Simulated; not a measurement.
# MnNi3: one candidate of a structure search, part 3 of 4

Where does this trial cell of MnNi3 go when cell and atoms are let free?

DFT PBE, scalar-relativistic, plane waves, PAW. Earlier steps stand in the parts before.

## (4) Full relaxation

The end of the coarse run is made exact in the group found at a tolerance of 0.06 Å and reduced to its primitive cell.

File input.yaml:

```yaml
crystal:
  lattice:
    - [4.0708013834, 0.0, 0.0]
    - [-2.0354006917, 3.5254174118, 0.0]
    - [0.0, 0.0, 4.3168623325]
  atoms:
    - { symbol: Mn, position: [0.0, 0.0, 0.5], spin: 1.64 }
    - { symbol: Ni, position: [0.3333333333, 0.6666666667, 0.5], spin: 0.27 }
    - { symbol: Ni, position: [0.6666666667, 0.3333333333, 0.5], spin: 0.27 }
    - { symbol: Ni, position: [0.0, 0.0, 0.0], spin: 0.27 }
basis:
  ecutwfc: 420
kpoints:
  mp_grid: { grid: [12, 12, 12] }
hamiltonian:
  xc: pbe
scf:
  occupations: { method: gaussian, width: 0.1 }
output:
  forces: true
  stress: true
  eigenvalues: true
  populations: true
magnetization:
  spin_polarized: true
relax:
  adjacent_minimum: "off"
  f_tol: 0.01
  max_steps: 80
  cell: { stress_tol: 0.05 }
```

Run with:

```console
dft run input.yaml --threads 1 --pin off --max-ram 2560MiB --backend cpu --events-out ev --progress --plain --runs-dir out
```

Log:

```text
Warning: RAYON_NUM_THREADS=1 ignored (pool sized by the plan → 1); use --threads N
Engine: dft, x86_64-unknown-linux-gnu
Pseudopotentials: kind: paw
Pseudopotential: Mn, paw, valence charge 15, recommended cutoff 420 eV (normal), Mn.paw
Pseudopotential: Ni, paw, valence charge 18, recommended cutoff 420 eV (normal), Ni.paw
Functional definition: PBE
  parameter kappa = 0.804
  parameter beta = 0.06672455060314922
  exchange = pbe_x(kappa = kappa, mu = beta*pi^2/3)
  correlation = pbe_c(beta = beta)
Crystal: 4 atoms, lattice volume = 61.952 Å³
Basis set: ecut = 420 eV, 1203 PW (Γ), exchange–correlation on 60×60×60 points (8 copies of the dense FFT grid, shifted against one another)
Bands: 43, of which v1, the nominal top of the filled ones, is band 35 counted from 1 (34 counted from 0)
Symmetry: 24 space group operations
Space group: P6/mmm (ITA 191), of the structure as read, at distance tolerance 4.0e-5 Å
Magnetic group: BNS 191.233 (UNI 1463), of the structure as read, at distance tolerance 4.0e-5 Å
k-points: 133 of 1728
Non-local potential: Mn, projectors of the file, l = 0: 3, l = 1: 2, l = 2: 3, l = 3: 1
Non-local potential: Ni, projectors of the file, l = 0: 3, l = 1: 2, l = 2: 3, l = 3: 1
PAW form: soft (Blöchl's): semilocal exchange-correlation on the pseudo side does not see the compensation charge
PAW one-centre angular grid: Mn, 590 points (default); XC on 64 Gauss nodes
PAW one-centre angular grid: Ni, 590 points (default); XC on 64 Gauss nodes
Initial density: superposition of atomic densities (chi_scale 0.1, normalization cell)
Starting moments: Σ|m| = 2.45 μB on 4 of 4 sites
Initial wavefunctions: pseudopotential atomic-orbital guess
Functional: x = pbe(κ = 0.804, μ = 0.2195149727645171), c = pbe(β = 0.06672455060314922)
SCF iter   1: F=—  HF=-21410.076238 eV  |F-HF|=—  |Δ(HF+E_count)|=         —  Δρ=4.80e-2 (↑4.80e-2 ↓3.21e-2)  dr2=2.42e0  dr2_m=1.54e-1  M=2.249 μB ∫|m|=2.306 μB  β_m=0.30  ethr=3.10e-3  ⟨swp⟩=5.4  Hψ=36052  notcnv=0  defer=64
Mixer restart at iter 1: flushing history
preconditioner: auto → Kerker (q_TF=auto, 2.778 Å⁻¹)  [metal: Δε(μ)=0.003 eV  Ē_g=5.354 eV  σ=0.100 eV  W_gap=0.02  n_scr=20 (ndim 8)  ℏωp=28.7 eV  f_vac=0.037  D(μ)=9.27/eV (n_scr^D=144)]
spin=Collinear: Kerker preconditioning applied to the charge; magnetization (m = ρ↑ − ρ↓) channel mixes plain (no charge-response kernel on spin).
SCF iter   2: F=—  HF=-21410.530376 eV  |F-HF|=—  |Δ(HF+E_count)|=   4.54e-1  Δρ=2.78e-2 (↑2.78e-2 ↓2.11e-2)  dr2=1.31e0  dr2_m=7.48e-2  M=2.329 μB ∫|m|=2.394 μB  β_m=0.41  ethr=3.10e-3  ⟨swp⟩=2.5  Hψ=15330  notcnv=0  defer=484
SCF iter   3: F=—  HF=-21412.129371 eV  |F-HF|=—  |Δ(HF+E_count)|=    1.60e0  Δρ=2.16e-2 (↑2.16e-2 ↓1.59e-2)  dr2=1.10e0  dr2_m=3.76e-2  M=2.377 μB ∫|m|=2.449 μB  β_m=0.62  ethr=1.91e-3  ⟨swp⟩=2.0  Hψ=12930  notcnv=0  defer=491
SCF iter   4: F=—  HF=-21413.841675 eV  |F-HF|=—  |Δ(HF+E_count)|=    1.71e0  Δρ=2.39e-2 (↑2.09e-2 ↓2.39e-2)  dr2=1.22e0  dr2_m=6.38e-3  M=2.410 μB ∫|m|=2.499 μB  β_m=0.58  ethr=1.60e-3  ⟨swp⟩=3.0  Hψ=19316  notcnv=0  defer=494
SCF iter   5: F=—  HF=-21413.667397 eV  |F-HF|=—  |Δ(HF+E_count)|=   1.74e-1  Δρ=1.17e-2 (↑1.17e-2 ↓8.69e-3)  dr2=2.22e-1  dr2_m=5.70e-3  M=2.458 μB ∫|m|=2.557 μB  β_m=0.60  ethr=1.60e-3  ⟨swp⟩=2.9  Hψ=19471  notcnv=0  defer=496
SCF iter   6: F=—  HF=-21413.916706 eV  |F-HF|=—  |Δ(HF+E_count)|=         —  Δρ=5.59e-2 (↑5.59e-2 ↓4.94e-2)  dr2=1.16e-1  dr2_m=1.52e0  M=3.915 μB ∫|m|=4.004 μB  β_m=1.00  ethr=3.21e-4  ⟨swp⟩=2.0  Hψ=18018  notcnv=0  defer=507
Mixer restart at iter 6: flushing history
SCF iter   7: F=—  HF=-21413.776831 eV  |F-HF|=—  |Δ(HF+E_count)|=   1.40e-1  Δρ=2.56e-2 (↑2.56e-2 ↓9.88e-3)  dr2=3.64e-1  dr2_m=1.12e-1  M=3.485 μB ∫|m|=3.595 μB  β_m=0.60  ethr=7.25e-5  ⟨swp⟩=2.5  Hψ=23328  notcnv=0  defer=506
SCF iter   8: F=—  HF=-21413.817307 eV  |F-HF|=—  |Δ(HF+E_count)|=   4.05e-2  Δρ=2.08e-2 (↑2.08e-2 ↓1.27e-2)  dr2=1.18e-1  dr2_m=1.24e-1  M=4.032 μB ∫|m|=4.138 μB  β_m=0.47  ethr=7.25e-5  ⟨swp⟩=3.0  Hψ=25450  notcnv=0  defer=499
SCF iter   9: F=—  HF=-21413.773391 eV  |F-HF|=—  |Δ(HF+E_count)|=   4.39e-2  Δρ=5.30e-3 (↑5.30e-3 ↓5.05e-3)  dr2=3.30e-3  dr2_m=1.40e-2  M=3.865 μB ∫|m|=3.974 μB  β_m=0.73  ethr=7.25e-5  ⟨swp⟩=2.3  Hψ=19472  notcnv=0  defer=498
SCF iter  10: F=—  HF=-21413.780261 eV  |F-HF|=—  |Δ(HF+E_count)|=   6.87e-3  Δρ=5.56e-3 (↑4.46e-3 ↓5.56e-3)  dr2=2.68e-2  dr2_m=3.14e-3  M=3.894 μB ∫|m|=4.007 μB  β_m=0.73  ethr=4.78e-6  ⟨swp⟩=2.0  Hψ=22301  notcnv=0  defer=498
SCF iter  11: F=—  HF=-21413.774890 eV  |F-HF|=—  |Δ(HF+E_count)|=   5.37e-3  Δρ=4.00e-3 (↑4.00e-3 ↓1.09e-3)  dr2=4.66e-3  dr2_m=3.33e-3  M=3.957 μB ∫|m|=4.069 μB  β_m=0.69  ethr=4.78e-6  ⟨swp⟩=2.1  Hψ=22725  notcnv=0  defer=493
SCF iter  12: F=—  HF=-21413.774451 eV  |F-HF|=—  |Δ(HF+E_count)|=   4.39e-4  Δρ=1.34e-3 (↑1.34e-3 ↓6.16e-4)  dr2=5.19e-4  dr2_m=4.61e-4  M=3.928 μB ∫|m|=4.041 μB  β_m=0.85  ethr=4.78e-6  ⟨swp⟩=2.1  Hψ=17209  notcnv=0  defer=491
SCF iter  13: F=—  HF=-21413.774493 eV  |F-HF|=—  |Δ(HF+E_count)|=   4.20e-5  Δρ=8.61e-4 (↑6.81e-4 ↓8.61e-4)  dr2=7.72e-4  dr2_m=7.18e-5  M=3.926 μB ∫|m|=4.040 μB  β_m=0.62  ethr=7.52e-7  ⟨swp⟩=2.6  Hψ=20372  notcnv=0  defer=491
SCF iter  14: F=—  HF=-21413.774395 eV  |F-HF|=—  |Δ(HF+E_count)|=   9.79e-5  Δρ=8.61e-5 (↑7.36e-5 ↓8.61e-5)  dr2=1.31e-5  dr2_m=2.24e-6  M=3.924 μB ∫|m|=4.038 μB  β_m=0.76  ethr=7.52e-7  ⟨swp⟩=2.0  Hψ=15955  notcnv=0  defer=491
SCF iter  15: F=—  HF=-21413.774405 eV  |F-HF|=—  |Δ(HF+E_count)|=   9.60e-6  Δρ=4.40e-5 (↑4.40e-5 ↓3.28e-5)  dr2=3.71e-6  dr2_m=3.69e-7  M=3.922 μB ∫|m|=4.036 μB  β_m=0.88  ethr=1.90e-8  ⟨swp⟩=1.9  Hψ=15456  notcnv=0  defer=491
SCF iter  16: F=—  HF=-21413.774406 eV  |F-HF|=—  |Δ(HF+E_count)|=   1.17e-6  Δρ=3.26e-5 (↑1.66e-5 ↓3.26e-5)  dr2=1.20e-6  dr2_m=9.48e-8  M=3.922 μB ∫|m|=4.036 μB  β_m=0.94  ethr=5.38e-9  ⟨swp⟩=2.0  Hψ=14417  notcnv=0  defer=491
SCF iter  17: F=—  HF=-21413.774406 eV  |F-HF|=—  |Δ(HF+E_count)|=   2.28e-8  Δρ=1.14e-5 (↑1.14e-5 ↓4.40e-6)  dr2=1.80e-7  dr2_m=1.10e-8  M=3.922 μB ∫|m|=4.036 μB  β_m=0.97  ethr=1.73e-9  ⟨swp⟩=2.0  Hψ=15768  notcnv=0  defer=491
SCF iter  18: F=—  HF=-21413.774406 eV  |F-HF|=—  |Δ(HF+E_count)|=   1.09e-8  Δρ=1.02e-5 (↑4.83e-6 ↓1.02e-5)  dr2=6.59e-8  dr2_m=1.37e-8  M=3.922 μB ∫|m|=4.036 μB  β_m=0.93  ethr=2.61e-10  ⟨swp⟩=2.1  Hψ=15367  notcnv=0  defer=491
SCF iter  19: F=—  HF=-21413.774406 eV  |F-HF|=—  |Δ(HF+E_count)|=  6.29e-10  Δρ=5.84e-6 (↑4.64e-6 ↓5.84e-6)  dr2=4.44e-8  dr2_m=8.57e-10  M=3.922 μB ∫|m|=4.036 μB  β_m=0.88  ethr=9.56e-11  ⟨swp⟩=2.0  Hψ=16352  notcnv=0  defer=491
SCF iter  20: F=-21413.774406 eV  HF=-21413.774406 eV  |F-HF|=4.25e-8  |Δ(HF+E_count)|=   4.83e-9  Δρ=6.14e-6 (↑2.80e-6 ↓6.14e-6)  dr2=4.32e-8  dr2_m=2.06e-9  M=3.922 μB ∫|m|=4.036 μB  ethr=6.44e-11  ⟨swp⟩=8.0  Hψ=42631  notcnv=0
SCF 1 converged in 20 iterations: F = -21413.774406 eV  dr2 = 4.32e-8
relax step   1: F+E_penalty+E_count = -21413.77440604 eV  Δ(F+E_penalty+E_count) = +0.000e0 eV  max|allowed force component| = 3.701e-17 eV/Å  Δτ_max = 0.0000 Å  P = +3.611 GPa  Ω = 61.952 Å³  (20 SCF iters, dr2 threshold 1.00e-7 eV, accepted)
[... 21 lines left out ...]
relax step   2: F+E_penalty+E_count = -21413.80020941 eV  Δ(F+E_penalty+E_count) = -2.580e-2 eV  max|allowed force component| = 1.850e-17 eV/Å  Δτ_max = 0.0000 Å  P = +2.326 GPa  Ω = 63.071 Å³  energy of the carried Pulay correction = -3.537e-4 eV  (14 SCF iters, dr2 threshold 4.00e-7 eV, accepted)
[... 21 lines left out ...]
relax step   3: F+E_penalty+E_count = -21413.81802147 eV  Δ(F+E_penalty+E_count) = -1.781e-2 eV  max|allowed force component| = 3.701e-17 eV/Å  Δτ_max = 0.0000 Å  P = -0.065 GPa  Ω = 65.176 Å³  energy of the carried Pulay correction = -1.002e-3 eV  (13 SCF iters, dr2 threshold 4.00e-7 eV, accepted)
[... 14 lines left out ...]
relax step   4: F+E_penalty+E_count = -21413.81804842 eV  Δ(F+E_penalty+E_count) = -2.695e-5 eV  max|allowed force component| = 5.551e-17 eV/Å  Δτ_max = 0.0000 Å  P = -0.003 GPa  Ω = 65.126 Å³  energy of the carried Pulay correction = -9.865e-4 eV  (10 SCF iters, dr2 threshold 1.56e-8 eV, accepted)
[... 22 lines left out ...]
relax step   5: F+E_penalty+E_count = -21413.81898958 eV  Δ(F+E_penalty+E_count) = -9.412e-4 eV  max|allowed force component| = 5.551e-17 eV/Å  Δτ_max = 0.0000 Å  P = -0.002 GPa  Ω = 65.126 Å³  stress off target by 1.42e-2 GPa  SCF on the basis re-selected at this cell (its energy is not comparable with the rows above)  (18 SCF iters)
basis re-selected at this cell: Δ(F+E_penalty+E_count) = -9.412e-4 eV, ΔP = +0.000 GPa vs the last step (what re-selecting the basis moved, of the pressure what is left beyond the Pulay correction that the steps carried, after the strain that the cell walked since its last selection, with what the two solves' SCF thresholds leave and, on support functions, any second-order correction that the steps lacked; it is no measure of the basis error at this ecutwfc). This SCF's stress stands 1.42e-2 GPa from its target on what of the cell is left free (relax.cell.stress_tol is 5.00e-2 GPa) and its largest allowed force component is 5.55e-17 eV/Å (relax.f_tol is 1.00e-2 eV/Å): within both
SCF converged after 18 iterations
Magnetization: 4.4410 μB (36.7205 up, 32.2795 down)
Absolute magnetization: 4.5652 μB (∫|ρ↑−ρ↓|, with the PAW one-centre terms)
Spin contamination: 0.1587 ħ² per cell (⟨S²⟩ above its minimum at these occupations)
Per-site moments (μB) at R_I (Å): [(2.6410859730482583, 0.9187519232919857), (0.2799228453330606, 0.9785292907653774), (0.27992284533306, 0.9785292907653774), (0.944213535859555, 0.9187519232919857)]
Free energy (F): -21413.818990 eV
Harris-Foulkes:  -21413.818990 eV  (|F-HF|=0.00e0)
Internal energy: -21413.791443 eV  (E = F + TS)
E sigma→0 (E₀):  -21413.805216 eV
Entropy (-TS):   -0.027547 eV (-6.887 meV/atom)
Fermi energy:    10.858029 eV
--- Per-component energies (eV) ---
  E_band       = -1512.446635
  E_kinetic    = 1150.683142
  E_local      = -16037.378472  (includes V_loc(G=0)·N_el)
  E_nonlocal   = 2166.528522
  E_hartree    = 6786.816392
  E_xc         = -362.332856
  E_vxc        = -465.654617  (∫ρ·V_xc dr)
  E_paw        = -6203.462573  (= ΣΔE_a)
  E_vpaw       = -1900.259631  (= ΣTr[D̂ρ^β])
  E_aug_tail   = 0.001485  (compensation charges beyond the density's cutoff)
  E_ewald      = -8914.647083
  E_smearing   = -0.027547  (= −TS)
  E_closure    = -0.000000  (closes the sum)
  Σ components = -21413.818990   (vs F -21413.818990, Δ=0.00e0)
--- Forces (eV/Å), atoms counted from 1 ---
  atom   1  Mn     0.00000000     0.00000000     0.00000000
  atom   2  Ni     0.00000000    -0.00000000     0.00000000
  atom   3  Ni    -0.00000000     0.00000000     0.00000000
  atom   4  Ni     0.00000000    -0.00000000     0.00000000
  max |Σ_I F_I| component: 1.85e-17 eV/Å
--- Stress (GPa, compression-positive) ---
       -0.010577       0.000000       0.000000
        0.000000      -0.010577       0.000000
        0.000000       0.000000       0.014220
  P = ⅓ Tr σ = -0.0023 GPa (-0.023 kbar)
--- Band table (eV; the first three rows and the last of 266) ---
  k-point 0 ↑: bands = ["-92.3288", "-92.0616", "-92.0295", "-69.4576", "-53.1256", "-52.6522", "-52.6522", "-52.5478", "-52.5478", "-52.5230", "-52.5230", "-52.1817", "-52.1538", "-38.2278", "-38.2157", "-38.2157", "3.8948", "6.7956", "7.7100", "7.7100", "8.3167", "8.3167", "8.3752", "8.6041", "8.6041", "9.0484", "9.0484", "9.1513", "9.1513", "9.6846", "9.6846", "10.1071", "10.1071", "10.1996", "10.8491", "10.8491", "10.9216", "11.7036", "16.0375", "16.9051", "16.9051", "18.5908", "18.5908"]
[... 3 lines left out ...]
--- Relaxed structure (4 steps of the walk, 4 accepted, 1 SCFs on fresh bases) ---
  F+E_penalty+E_count = -21413.81898958 eV   max|allowed force component| = 5.551e-17 eV/Å   (the final SCF, on the basis selected at the relaxed cell)
  cell:  # Å, volume = 65.1262 Å³
    - [4.108757450424176, 0.0, 0.0]
    - [-2.054378725212088, 3.5582883300559174, 0.0]
    - [0.0, 0.0, 4.4545547795975065]
  atoms:
    - { symbol: Mn, position: [1.916120169090243e-35, -1.4902280982959311e-35, 0.5] }
    - { symbol: Ni, position: [0.33333333333333326, 0.6666666666666666, 0.5] }
    - { symbol: Ni, position: [0.6666666666666667, 0.33333333333333326, 0.5] }
    - { symbol: Ni, position: [-1.8363605085844577e-35, 1.2554904980870252e-35, 0.0] }
--- Löwdin populations: 4 sites ---
  site symbol       q [e]    m [muB]
     0     Mn     14.8770     3.0588
     1     Ni     17.8652     0.2603
     2     Ni     17.8652     0.2603
     3     Ni     17.7284     0.9054
  spilling = 0.009628 (of n_electrons = 69.000000)
```

Run time: 8.4 min. Hardware: 1 thread of Intel Xeon Platinum 8259CL at 2.50GHz (Skylake/Cascade Lake), shared host; peak memory 0.82 GiB.

The steps of the relaxation:

```
step  E - E(step 1) (eV/cell)  largest force component (eV/Å)  pressure (GPa)  volume (Å³)
   1                   0.0000                          0.0000            3.61        61.95
   2                  -0.0258                          0.0000            2.33        63.07
   3                  -0.0436                          0.0000           -0.06        65.18
   4                  -0.0436                          0.0000            0.00        65.13
   5                  -0.0446                          0.0000            0.00        65.13
```

Step 1 is the start. Step 5 repeats the geometry before it on a plane-wave basis chosen anew for that cell, so its energy need not be comparable with the rows above.

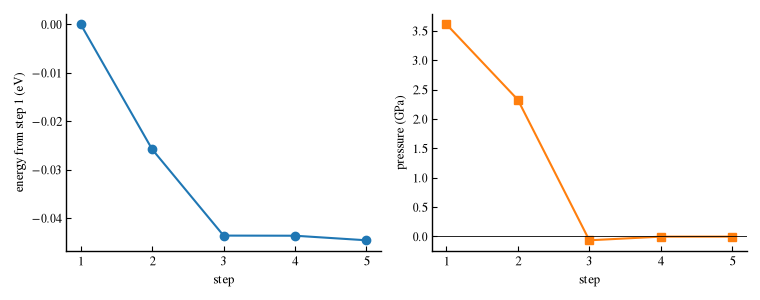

Energy and pressure along the relaxation.

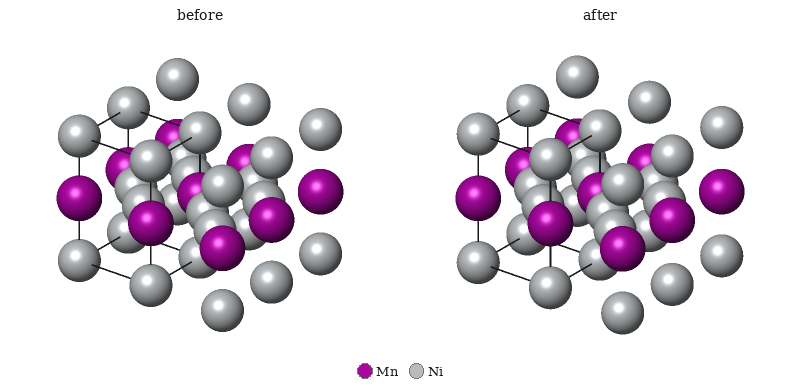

Before and after, at one scale.

|  | before | after | change |
| --- | --- | --- | --- |
| a (Å) | 4.071 | 4.109 | +0.9 % |
| b (Å) | 4.071 | 4.109 | +0.9 % |
| c (Å) | 4.317 | 4.455 | +3.2 % |
| volume (Å³/atom) | 15.49 | 16.28 | +5.1 % |
| shortest distance (Å) | 2.158 | 2.227 | +3.2 % |
| space group (0.01 Å) | P6/mmm | P6/mmm | same |

Forces and stress were held to the start's 24 operations: a distortion of lower symmetry was not tested.

Per atom:

```csv
atom,moment in the atom's sphere (μB),Löwdin electrons
Mn1,2.64,14.88
Ni2,0.28,17.87
Ni3,0.28,17.87
Ni4,0.94,17.73
```

The Löwdin counts miss 0.66 of the 69 electrons, which the atomic orbitals do not span, so they are no charges.

[end of part 3 of 4]
